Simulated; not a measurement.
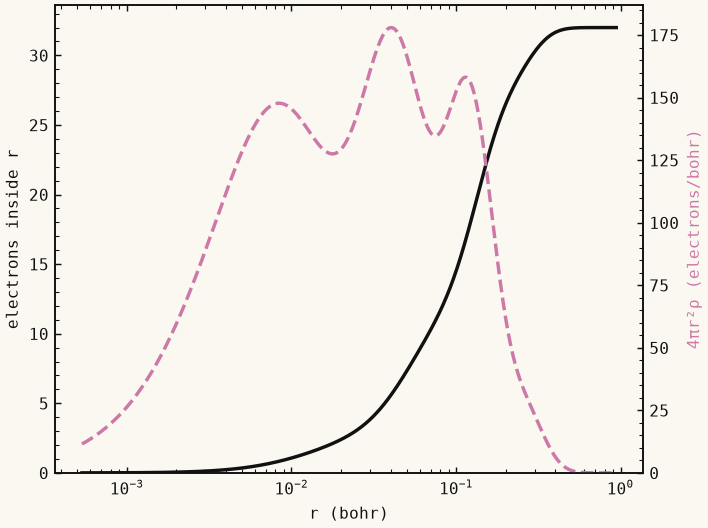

The Pu⁶²⁺ ion; electrons: [Ar] 3d10 4s2 4p2 (4p1/2: 2). All numbers are computed, not measured: Dirac Kohn-Sham, BLYP, spin-unpolarised, spherical densities, point nucleus (the in-house radial solver).

The plot shows the number of electrons inside radius r (solid) and the radial density 4πr²ρ (dashed).

Describe it and give its main numbers.

Answer. The count levels off at 32 electrons. Half of them lie within 0.110 bohr, 90 % within 0.249 bohr and 99 % within 0.405 bohr. The radial density has minima at 0.0178 and 0.0749 bohr, where the count stands at 2.1 and 10.9; these part the shells that the density resolves.

The run behind this needed 0.13 s of wall time on one thread (processor not recorded).
